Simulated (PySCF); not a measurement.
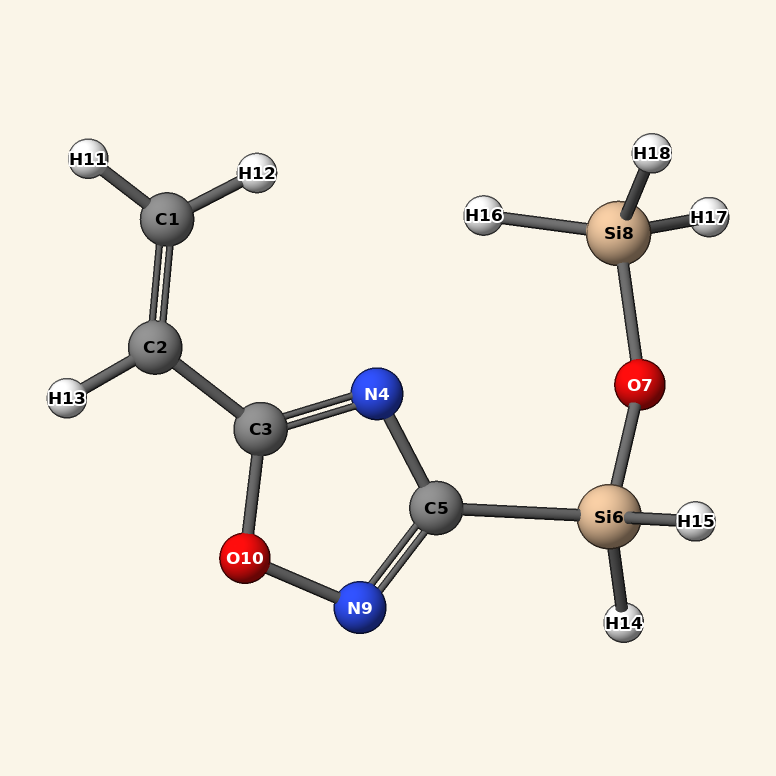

The questions are on isotropic NMR shieldings of the N atoms. The computed structure is the end point of a GFN2-xTB optimisation. No frequency run is at hand to confirm it as a minimum. Level of theory: GIAO PBE0/pcSseg-1 NMR shielding, non-relativistic, gas phase (PySCF 2.14.0).

List the isotropic NMR shieldings of the N atoms.

```json
{"atom": "N4", "σ (ppm)": "−11.7"}
{"atom": "N9", "σ (ppm)": "−149.3"}
```

The geometry is semi-empirical. Around Si such bond lengths and angles can be off by a tenth of an ångström or more and by several degrees, and values that hang on the shape move with them.

The PBE0/pcSseg-1 NMR shielding run behind this (18 atoms in its input) took 94 s of wall time on one thread of Arm Neoverse N1, with a peak memory of 1 GiB. The host was shared with other jobs.
